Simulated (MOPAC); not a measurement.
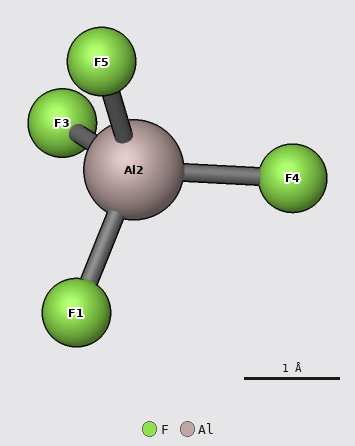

The starting structure (ball-and-stick view, seen on its broad side; atoms are numbered from 1 in the order of the input). Sticks mark near contacts. Bond lengths as drawn: Al–F 1.68 to 1.70 Å.

## Geometry relaxation of AlF₄ (charge −1)

- system: AlF₄, charge −1
- method: MNDO, closed shell (MOPAC 23.2.5)

The atoms were displaced at random from an optimised geometry.

What the program printed:
```
MOPAC v23.2.5
MNDO CALCULATION RESULTS

 *  MNDO       - The MNDO Hamiltonian to be used
 *
 *
 *
 *                 CHARGE ON SYSTEM = -1
 *
 *
 *
 *  PRECISE    - TIGHTER CRITERIA TO BE USED
 *  EF         - USE EF ROUTINE FOR MINIMUM SEARCH
 *  THREADS=1  - MULTI-THREADING NOT USED
 *  CYCLES=    - DO A MAXIMUM OF 300 STEPS
 *  GNORM      - EXIT WHEN GRADIENT NORM DROPS BELOW 0.010
 *  AUX        - OUTPUT AUXILIARY INFORMATION
 *  DISP       - PRINT DISPERSION AND HYDROGEN BOND ENERGIES
 *  MULLIK     - THE MULLIKEN ANALYSIS TO BE PERFORMED
MNDO GNORM=0.01 CYCLES=300 DISP MULLIK CHARGE=-1 PRECISE EF AUX(PRECISION=9) THREADS=1
 MNDO optimise
 [F][Al-]([F])([F])[F]
   ATOM   CHEMICAL          X               Y               Z
  NUMBER   SYMBOL      (ANGSTROMS)     (ANGSTROMS)     (ANGSTROMS)

     1       F         -0.11628900  *  -0.29288700  *   1.65528200  *
     2      Al         -0.00787400  *  -0.01278900  *  -0.00357500  *
     3       F         -1.32928200  *   0.89733900  *  -0.50790000  *
     4       F          0.03887600  *  -1.47985800  *  -0.84096900  *
     5       F          1.40861100  *   0.86675400  *  -0.33076200  *

          CARTESIAN COORDINATES

    NO.       ATOM           X           Y           Z

     1         F         -0.1163     -0.2929      1.6553
     2        Al         -0.0079     -0.0128     -0.0036
     3         F         -1.3293      0.8973     -0.5079
     4         F          0.0389     -1.4799     -0.8410
     5         F          1.4086      0.8668     -0.3308

           Empirical Formula: F4 Al  =     5 atoms

      MOLECULAR POINT GROUP   :   C1

      RHF CALCULATION, NO. OF DOUBLY OCCUPIED LEVELS = 16

          Geometry optimization using EF

          DIAGONAL MATRIX USED AS START HESSIAN
```

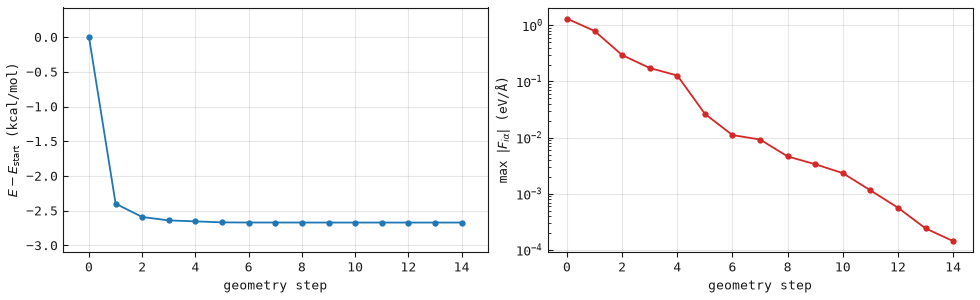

Progress of the relaxation, step by step (steps are counted from 0).

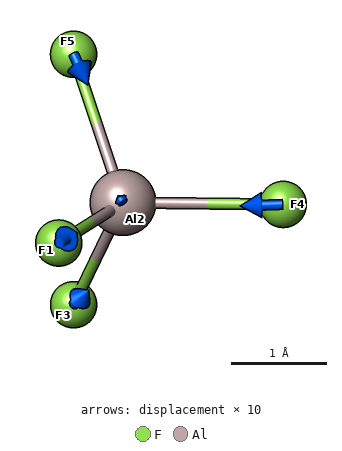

The starting structure with the displacements as blue arrows, magnified 10 times (ball-and-stick view, seen at a tilt). The two geometries are laid on each other by the best rigid fit. The largest move after the best rigid fit is that of F4, 0.047 Å. Largest moves by element: F 0.047 Å, Al 0.011 Å. Distances before and after: Al2–F5 1.699 → 1.649 Å, Al2–F4 1.690 → 1.649 Å, Al2–F3 1.682 → 1.649 Å. Over 14 geometry steps the energy falls by 2.67 kcal/mol. Largest force component: 1.3 eV/Å at the start, 0.00014 eV/Å at the end. (Atoms are counted from 1 in the order of the input.)

```
 CYCLE:     1 TIME:   0.000 TIME LEFT:  2.00D  GRAD.:    64.511 HEAT: -437.9828
 CYCLE:     2 TIME:   0.008 TIME LEFT:  2.00D  GRAD.:    25.947 HEAT: -440.3825
 CYCLE:     3 TIME:   0.000 TIME LEFT:  2.00D  GRAD.:     9.825 HEAT: -440.5736
 CYCLE:     4 TIME:   0.008 TIME LEFT:  2.00D  GRAD.:     6.266 HEAT: -440.6227
 CYCLE:     5 TIME:   0.000 TIME LEFT:  2.00D  GRAD.:     4.907 HEAT: -440.6364
 CYCLE:     6 TIME:   0.008 TIME LEFT:  2.00D  GRAD.:     1.147 HEAT: -440.6511
 CYCLE:     7 TIME:   0.000 TIME LEFT:  2.00D  GRAD.:     0.516 HEAT: -440.6530
 CYCLE:     8 TIME:   0.000 TIME LEFT:  2.00D  GRAD.:     0.415 HEAT: -440.6532
 CYCLE:     9 TIME:   0.008 TIME LEFT:  2.00D  GRAD.:     0.245 HEAT: -440.6535
 CYCLE:    10 TIME:   0.000 TIME LEFT:  2.00D  GRAD.:     0.142 HEAT: -440.6537
 CYCLE:    11 TIME:   0.000 TIME LEFT:  2.00D  GRAD.:     0.104 HEAT: -440.6537
 CYCLE:    12 TIME:   0.008 TIME LEFT:  2.00D  GRAD.:     0.052 HEAT: -440.6538
 CYCLE:    13 TIME:   0.000 TIME LEFT:  2.00D  GRAD.:     0.021 HEAT: -440.6538
 CYCLE:    14 TIME:   0.000 TIME LEFT:  2.00D  GRAD.:     0.010 HEAT: -440.6538
 CYCLE:    15 TIME:   0.008 TIME LEFT:  2.00D  GRAD.:     0.007 HEAT: -440.6538

     GRADIENT =  0.00691 IS LESS THAN CUTOFF =  0.01000

 -------------------------------------------------------------------------------
 MNDO GNORM=0.01 CYCLES=300 DISP MULLIK CHARGE=-1 PRECISE EF AUX(PRECISION=9) THREADS=1
 MNDO optimise
 [F][Al-]([F])([F])[F]

     GEOMETRY OPTIMISED USING EIGENVECTOR FOLLOWING (EF).
     SCF FIELD WAS ACHIEVED

                              MNDO CALCULATION

          FINAL HEAT OF FORMATION =       -440.65376 KCAL/MOL =   -1843.69533 KJ/MOL

          TOTAL ENERGY            =     -45591.88736 KCAL/MOL = ELECTRONIC ENERGY + CORE-CORE REPULSION
          ENERGY OF ATOMS         =      45151.23360 KCAL/MOL
                              SUM =       -440.65376 KCAL/MOL
          DISPERSION ENERGY       =          0.00000 KCAL/MOL
                              SUM =       -440.65376 KCAL/MOL = FINAL HEAT OF FORMATION

          TOTAL ENERGY            =      -1977.05136 EV
          ELECTRONIC ENERGY       =      -4077.73194 EV
          CORE-CORE REPULSION     =       2100.68059 EV
          COSMO AREA              =         98.88 SQUARE ANGSTROMS
          COSMO VOLUME            =         84.03 CUBIC ANGSTROMS

          GRADIENT NORM           =          0.00691          =       0.00309 PER ATOM
          IONIZATION POTENTIAL    =          8.233127 EV
          HOMO LUMO ENERGIES (EV) =         -8.233  8.618
          NO. OF FILLED LEVELS    =         16
          MOLECULAR WEIGHT        =        102.9751         POINT GROUP:  Td

          MOLECULAR DIMENSIONS (Angstroms)

            Atom       Atom       Distance
            F     4    F     3     2.69349
            F     1    F     5     2.69347
            F     1    F     3     1.90453

          SCF CALCULATIONS        =         21

          WALL-CLOCK TIME         =      0.055 SECONDS
          COMPUTATION TIME        =      0.042 SECONDS

   ATOM   CHEMICAL          X               Y               Z
  NUMBER   SYMBOL      (ANGSTROMS)     (ANGSTROMS)     (ANGSTROMS)

     1       F         -0.11241296  *  -0.29103280  *   1.61503942  *
     2      Al         -0.00145317  *  -0.00460045  *  -0.00550680  *
     3       F         -1.30803677  *   0.87247811  *  -0.49957523  *
     4       F          0.03541233  *  -1.44046845  *  -0.81633424  *
     5       F          1.37930156  *   0.84061266  *  -0.32117679  *

                             CARTESIAN COORDINATES

   1    F       -0.112412956    -0.291032796     1.615039421
   2   Al       -0.001453171    -0.004600447    -0.005506797
   3    F       -1.308036774     0.872478113    -0.499575226
   4    F        0.035412330    -1.440468454    -0.816334242
   5    F        1.379301558     0.840612661    -0.321176790

           Empirical Formula: F4 Al  =     5 atoms

      MOLECULAR POINT GROUP   :   Td

                  EIGENVALUES
 -37.23957 -35.60979 -35.60967 -35.60952 -10.50597 -10.22245 -10.22243 -10.22242
  -8.46975  -8.46974  -8.46247  -8.46245  -8.46243  -8.23314  -8.23313  -8.23313
   8.61818  10.65139  10.65152  10.65163

              NET ATOMIC CHARGES AND DIPOLE CONTRIBUTIONS

  ATOM NO.   TYPE          CHARGE      No. of ELECS.   s-Pop       p-Pop
    1          F          -0.536751        7.5368     1.85492     5.68183
    2         Al           1.147004        1.8530     0.57677     1.27622
    3          F          -0.536751        7.5368     1.85492     5.68183
    4          F          -0.536751        7.5368     1.85492     5.68183
    5          F          -0.536752        7.5368     1.85492     5.68183
 DIPOLE           X         Y         Z       TOTAL
 POINT-CHG.    -0.000     0.000     0.000     0.000
 HYBRID        -0.000     0.000     0.000     0.000
 SUM           -0.000     0.000     0.000     0.000

          ATOMIC ORBITAL ELECTRON POPULATIONS

     Atom    s        px        py        pz
    1  F   1.85492   1.96637   1.96072   1.75474
    2 Al   0.57677   0.42541   0.42541   0.42541
    3  F   1.85492   1.82915   1.90508   1.94760
    4  F   1.85492   1.96725   1.80044   1.91414
    5  F   1.85492   1.81301   1.90953   1.95930

           MULLIKEN POPULATION ANALYSIS

        MULLIKEN POPULATIONS AND CHARGES

      NO.  ATOM   POPULATION      CHARGE
        1    F     7.615366     -0.615366
        2   Al     1.538534      1.461466
        3    F     7.615366     -0.615366
        4    F     7.615367     -0.615367
        5    F     7.615368     -0.615368

          Chemical-Potential Equalization

          Energy                    =                  NaN   kcal/mol
          Pot(1)                    =                  NaN   eV
          Dipole correction(1)      =                  NaN   au

 *                    *
 * JOB ENDED NORMALLY *
 *                    *

 TOTAL JOB TIME:             0.06 SECONDS

 == MOPAC DONE ==
```

Trajectory as extended XYZ (Å, eV, eV/Å), 15 frames, from step=0 to step=14:
```
5
Properties=species:S:1:pos:R:3:forces:R:3 step=0 energy=-18.99273
F    -0.1163   -0.2929    1.6553    0.0754   0.1757  -1.2812
Al   -0.0079   -0.0128   -0.0036    0.4051   0.1532  -0.1018
F    -1.3293    0.8973   -0.5079    0.8942  -0.6816   0.3509
F     0.0389   -1.4799   -0.8410   -0.0580   1.2130   0.7181
F     1.4086    0.8668   -0.3308   -1.3167  -0.8603   0.3140
5
Properties=species:S:1:pos:R:3:forces:R:3 step=1 energy=-19.09679
F    -0.1145   -0.2880    1.5900   -0.0420  -0.1400   0.7930
Al   -0.0007   -0.0083   -0.0086    0.0172   0.4732  -0.5263
F    -1.3135    0.8756   -0.4882    0.0954  -0.0612  -0.0374
F     0.0377   -1.4426   -0.8046    0.0025  -0.2307  -0.1978
F     1.3837    0.8410   -0.3156   -0.0731  -0.0412  -0.0315
5
Properties=species:S:1:pos:R:3:forces:R:3 step=2 energy=-19.10508
F    -0.1150   -0.2901    1.6025    0.0089  -0.0013   0.0496
Al   -0.0002   -0.0015   -0.0180   -0.0432  -0.0658   0.2952
F    -1.3116    0.8735   -0.4880   -0.0847   0.0744  -0.1159
F     0.0377   -1.4445   -0.8066   -0.0002  -0.0976  -0.1407
F     1.3816    0.8390   -0.3152    0.1192   0.0904  -0.0883
5
Properties=species:S:1:pos:R:3:forces:R:3 step=3 energy=-19.10721
F    -0.1150   -0.2907    1.6072    0.0052  -0.0051   0.0836
Al   -0.0007   -0.0009   -0.0105   -0.0135  -0.1738  -0.0504
F    -1.3125    0.8749   -0.4923    0.0234  -0.0018  -0.0430
F     0.0377   -1.4477   -0.8124   -0.0083   0.1692   0.0406
F     1.3831    0.8407   -0.3186   -0.0068   0.0115  -0.0307
5
Properties=species:S:1:pos:R:3:forces:R:3 step=4 energy=-19.10780
F    -0.1148   -0.2911    1.6109    0.0089   0.0009   0.0006
Al   -0.0011   -0.0052   -0.0099   -0.0014   0.1277   0.0460
F    -1.3125    0.8756   -0.4947    0.0936  -0.0610  -0.0034
F     0.0375   -1.4438   -0.8126   -0.0047  -0.0139  -0.0432
F     1.3835    0.8417   -0.3204   -0.0964  -0.0537  -0.0001
5
Properties=species:S:1:pos:R:3:forces:R:3 step=5 energy=-19.10844
F    -0.1145   -0.2911    1.6129    0.0074   0.0025   0.0090
Al   -0.0011   -0.0038   -0.0072   -0.0151   0.0117   0.0215
F    -1.3103    0.8732   -0.4965    0.0265  -0.0107  -0.0096
F     0.0373   -1.4410   -0.8146   -0.0048  -0.0055  -0.0183
F     1.3813    0.8395   -0.3218   -0.0140   0.0019  -0.0026
5
Properties=species:S:1:pos:R:3:forces:R:3 step=6 energy=-19.10852
F    -0.1142   -0.2910    1.6148    0.0058   0.0024   0.0016
Al   -0.0015   -0.0039   -0.0055    0.0093  -0.0104  -0.0014
F    -1.3091    0.8723   -0.4980    0.0012   0.0049  -0.0060
F     0.0370   -1.4398   -0.8163   -0.0051   0.0002  -0.0006
F     1.3805    0.8392   -0.3226   -0.0111   0.0029   0.0064
5
Properties=species:S:1:pos:R:3:forces:R:3 step=7 energy=-19.10853
F    -0.1139   -0.2908    1.6152    0.0052   0.0012  -0.0014
Al   -0.0013   -0.0042   -0.0053   -0.0093  -0.0050  -0.0032
F    -1.3089    0.8723   -0.4984    0.0080  -0.0011  -0.0009
F     0.0368   -1.4397   -0.8166   -0.0042  -0.0027   0.0008
F     1.3801    0.8392   -0.3225    0.0003   0.0076   0.0046
5
Properties=species:S:1:pos:R:3:forces:R:3 step=8 energy=-19.10854
F    -0.1134   -0.2905    1.6153    0.0034  -0.0010  -0.0022
Al   -0.0014   -0.0046   -0.0053   -0.0037   0.0016  -0.0010
F    -1.3085    0.8723   -0.4987    0.0032  -0.0005  -0.0012
F     0.0364   -1.4399   -0.8169   -0.0033  -0.0046   0.0010
F     1.3797    0.8396   -0.3220    0.0004   0.0045   0.0034
5
Properties=species:S:1:pos:R:3:forces:R:3 step=9 energy=-19.10855
F    -0.1129   -0.2904    1.6152    0.0013  -0.0028  -0.0012
Al   -0.0015   -0.0048   -0.0055   -0.0001   0.0034   0.0001
F    -1.3082    0.8725   -0.4990    0.0005  -0.0010  -0.0017
F     0.0360   -1.4403   -0.8169   -0.0020  -0.0008   0.0021
F     1.3794    0.8401   -0.3214    0.0004   0.0012   0.0007
5
Properties=species:S:1:pos:R:3:forces:R:3 step=10 energy=-19.10855
F    -0.1126   -0.2905    1.6151    0.0005  -0.0023  -0.0003
Al   -0.0015   -0.0048   -0.0056    0.0010   0.0021   0.0005
F    -1.3081    0.8725   -0.4992   -0.0005  -0.0006  -0.0017
F     0.0357   -1.4405   -0.8167   -0.0014   0.0003   0.0016
F     1.3793    0.8403   -0.3212    0.0004   0.0005  -0.0002
5
Properties=species:S:1:pos:R:3:forces:R:3 step=11 energy=-19.10855
F    -0.1124   -0.2909    1.6150   -0.0003  -0.0008   0.0004
Al   -0.0015   -0.0047   -0.0056    0.0012   0.0001   0.0004
F    -1.3080    0.8725   -0.4995   -0.0007  -0.0003  -0.0007
F     0.0355   -1.4406   -0.8164   -0.0005   0.0009   0.0005
F     1.3793    0.8406   -0.3211    0.0003   0.0000  -0.0005
5
Properties=species:S:1:pos:R:3:forces:R:3 step=12 energy=-19.10855
F    -0.1124   -0.2910    1.6150   -0.0003  -0.0001   0.0002
Al   -0.0015   -0.0046   -0.0055    0.0006  -0.0002   0.0001
F    -1.3080    0.8725   -0.4996   -0.0002  -0.0002  -0.0001
F     0.0354   -1.4405   -0.8163   -0.0003   0.0004   0.0000
F     1.3793    0.8406   -0.3211    0.0002   0.0001  -0.0002
5
Properties=species:S:1:pos:R:3:forces:R:3 step=13 energy=-19.10856
F    -0.1124   -0.2910    1.6150   -0.0001   0.0000   0.0000
Al   -0.0015   -0.0046   -0.0055    0.0002   0.0000   0.0000
F    -1.3080    0.8725   -0.4996    0.0000  -0.0002   0.0000
F     0.0354   -1.4405   -0.8163   -0.0002   0.0000  -0.0001
F     1.3793    0.8406   -0.3212    0.0001   0.0001   0.0000
5
Properties=species:S:1:pos:R:3:forces:R:3 step=14 energy=-19.10856
F    -0.1124   -0.2910    1.6150   -0.0001   0.0001   0.0000
Al   -0.0015   -0.0046   -0.0055    0.0001   0.0000   0.0000
F    -1.3080    0.8725   -0.4996    0.0000  -0.0001   0.0001
F     0.0354   -1.4405   -0.8163   -0.0001   0.0000  -0.0001
F     1.3793    0.8406   -0.3212    0.0001   0.0001   0.0000
```

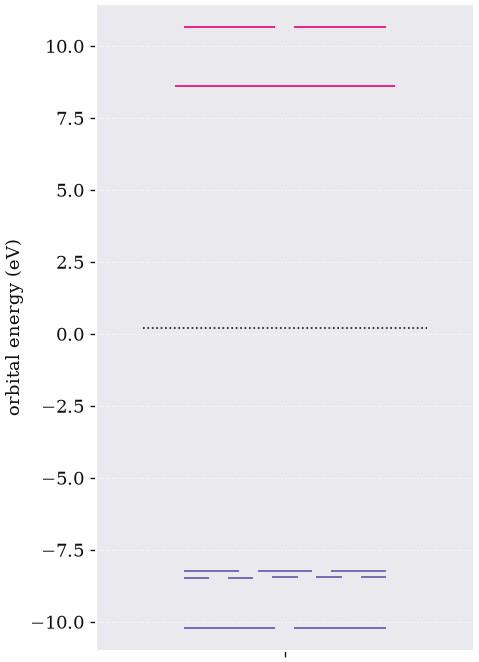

Orbital energies near the frontier; the dotted line parts filled from empty levels, and levels within 0.02 eV of each other stand side by side. Highest filled −8.23 eV, lowest empty 8.62 eV, 16.85 eV apart.

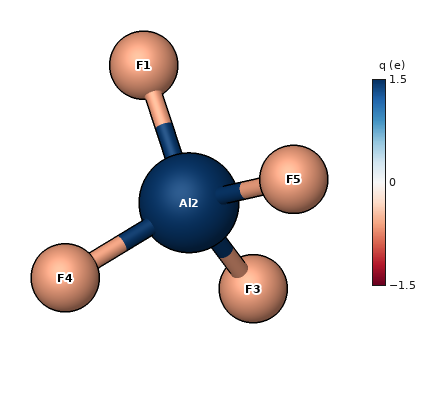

Mulliken charges, as the colour of each atom (ball-and-stick view, seen at a tilt; atoms are numbered from 1 in the order of the input). By element: F −0.62 and Al +1.46 e.

This output came from the following input.

Input file (input.mop):
```
MNDO GNORM=0.01 CYCLES=300 DISP MULLIK CHARGE=-1 PRECISE EF AUX(PRECISION=9) THREADS=1
MNDO optimise
[F][Al-]([F])([F])[F]
F     -0.116289    -0.292887     1.655282
Al    -0.007874    -0.012789    -0.003575
F     -1.329282     0.897339    -0.507900
F      0.038876    -1.479858    -0.840969
F      1.408611     0.866754    -0.330762
```

Command:
```bash
mopac input.mop
```

Key numbers:

| quantity | value |
| --- | --- |
| outcome | converged |
| total energy | −72.655297 hartree |
| dispersion energy | 0.000000 hartree |
| heat of formation | −440.65 kcal/mol |
| basis functions | 20 |
| largest force | 0.000 eV/Å |
| HOMO | −8.23 eV |
| LUMO | 8.62 eV |
| hardware | 1 thread of AMD EPYC (Zen 3), 16 GiB of memory available, shared host |
| peak memory | 0.069 GiB |

Remarks:

MOPAC's energies along a path are heats of formation.
